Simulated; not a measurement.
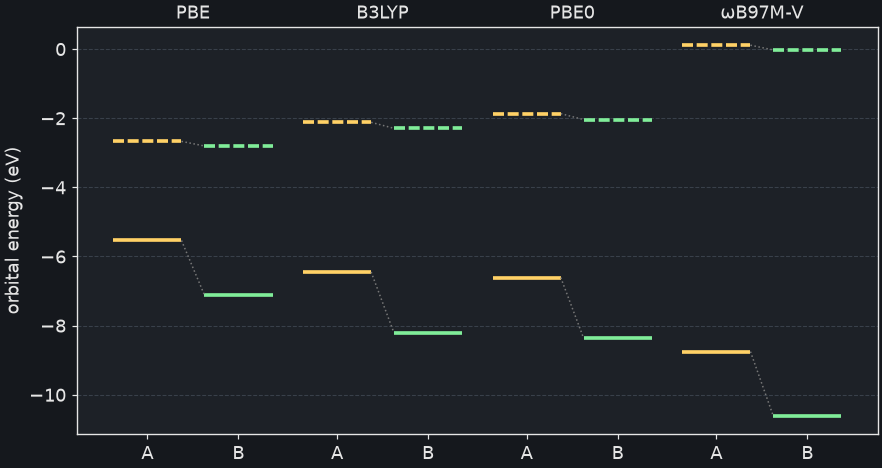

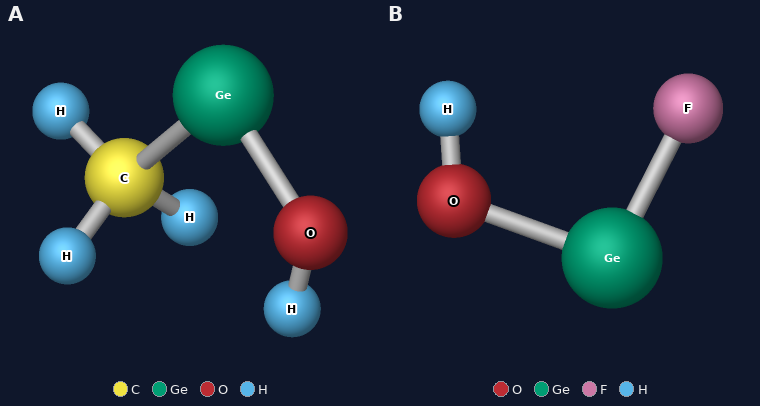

One change: A, CH₄GeO (SMILES [CH3][Ge][OH]), becomes B, GeHOF (SMILES [OH][Ge][F]). CH₃ on Ge is replaced by F. HOMO (solid) and LUMO (dashed) computed in def2-TZVPP at PBE0-D4/def2-TZVP geometries, both minima by their frequencies, gas phase. Empty levels above zero depend strongly on the basis.

> What does the change do to HOMO and LUMO?

PBE: the HOMO falls by 1.56 eV, the LUMO falls by 0.13 eV, and the separation goes from 2.87 to 4.30 eV. B3LYP: the HOMO falls by 1.76 eV, the LUMO falls by 0.17 eV, and the separation goes from 4.33 to 5.91 eV. PBE0: the HOMO falls by 1.75 eV, the LUMO falls by 0.17 eV, and the separation goes from 4.74 to 6.32 eV. ωB97M-V: the HOMO falls by 1.86 eV, the LUMO falls by 0.14 eV, and the separation goes from 8.86 to 10.58 eV.

> Do the functionals agree on the effect?

They agree on the direction for both levels; the HOMO shift lies between −1.86 and −1.56 eV and the LUMO shift between −0.17 and −0.13 eV, while the separations themselves differ by up to 6.3 eV between functionals.
